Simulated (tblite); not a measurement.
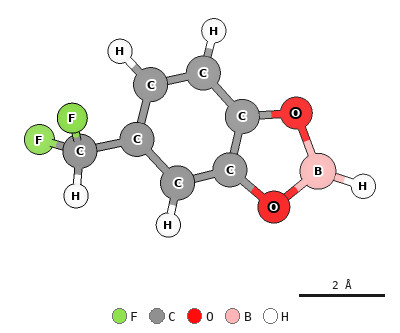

C7H5BF2O2, before the relaxation. The picture is a ball-and-stick view, seen at a tilt.

Method: tblite, GFN2-xTB geometry optimisation, gas phase.

```xyz
17

F    -3.2219    0.0483    1.4349
C    -2.7223   -0.3256    0.1997
F    -3.3567    0.3631   -0.7903
C    -1.2466   -0.0261    0.1535
C    -0.7907    1.2955    0.3301
C     0.5780    1.5927    0.2786
C     1.4803    0.5507    0.0750
C     1.0492   -0.7477   -0.0744
C    -0.3076   -1.0761   -0.0405
O     2.0903   -1.6384   -0.2633
B     3.2873   -0.7591   -0.2175
O     2.8577    0.6440    0.0107
H    -2.9181   -1.4131    0.0780
H    -1.4944    2.1000    0.4767
H     0.9321    2.6178    0.4056
H    -0.6331   -2.0990   -0.1554
H     4.4094   -1.1150   -0.3315
```

**Where does the relaxation end?**

After 26 geometry steps the energy has fallen by 53.2 kJ/mol. The largest move after the best rigid fit is that of H17, 0.11 Å. By element the largest moves are H 0.11 Å, O 0.08 Å, B 0.08 Å, C 0.06 Å, F 0.05 Å. Near-neighbour distances that change, for instance: B11–O12 1.485 → 1.374 Å, C4–C9 1.422 → 1.391 Å, C8–O10 1.383 → 1.355 Å, C7–C8 1.376 → 1.404 Å. Bond angles that change, for instance: F1–C2–F3 110.1° → 105.5°, C7–C8–O10 112.7° → 108.6°, C9–C8–O10 125.7° → 129.7°.

The structure at the end:

```xyz
17

F    -3.2071    0.0769    1.3920
C    -2.6708   -0.3240    0.2091
F    -3.3358    0.3763   -0.7475
C    -1.1934   -0.0459    0.1589
C    -0.7574    1.2689    0.3162
C     0.5880    1.5963    0.2801
C     1.4785    0.5591    0.0811
C     1.0391   -0.7647   -0.0775
C    -0.3006   -1.0932   -0.0421
O     2.1212   -1.5614   -0.2552
B     3.2116   -0.7282   -0.2049
O     2.8308    0.5754    0.0010
H    -2.9185   -1.3879    0.0751
H    -1.4932    2.0434    0.4689
H     0.9265    2.6121    0.4010
H    -0.6340   -2.1111   -0.1650
H     4.3080   -1.0800   -0.3213
```

The end point in the same view:

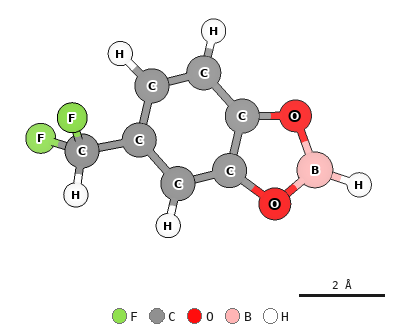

The GFN2-xTB geometry optimisation behind this (17 atoms in its input) needed 0.32 s of wall time on one thread of Arm Neoverse N1, with a peak memory of 0.18 GiB. The host was shared, so the time is rough.
